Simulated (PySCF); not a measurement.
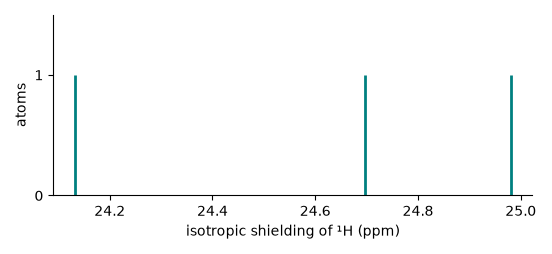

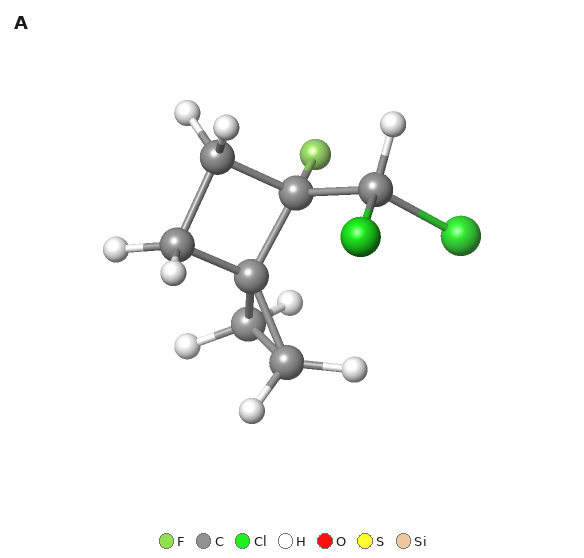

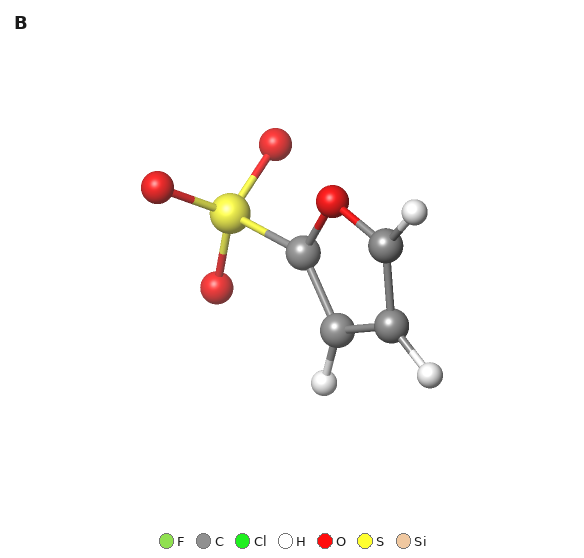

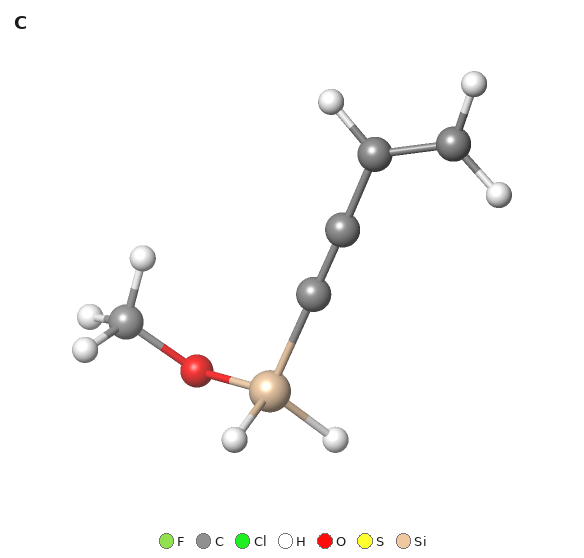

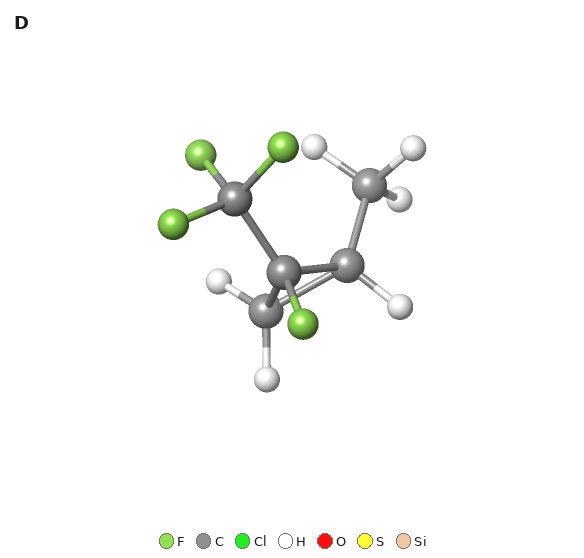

The sticks are computed shieldings of one of the molecules, for one fixed geometry (PBE0-D3(BJ)/def2-SVP) with near-equal lines merged to their mean. Low shielding means a high chemical shift. Method: GIAO PBE0/pcSseg-1 NMR shielding, non-relativistic, IEF-PCM benzene (PySCF 2.14.0).

**Match the spectrum to a structure.**

B, `O=S(=O)([O-])c1ccco1`. Its 3 H atoms give lines at 24.13, 24.70, 24.98 ppm.

Run times: 4 timed runs behind this (PBE0/pcSseg-1 NMR shielding; inputs of 12 to 19 atoms) took 17 to 46 s of wall time each, on one thread of Arm Neoverse V2. The hosts were shared with other jobs.
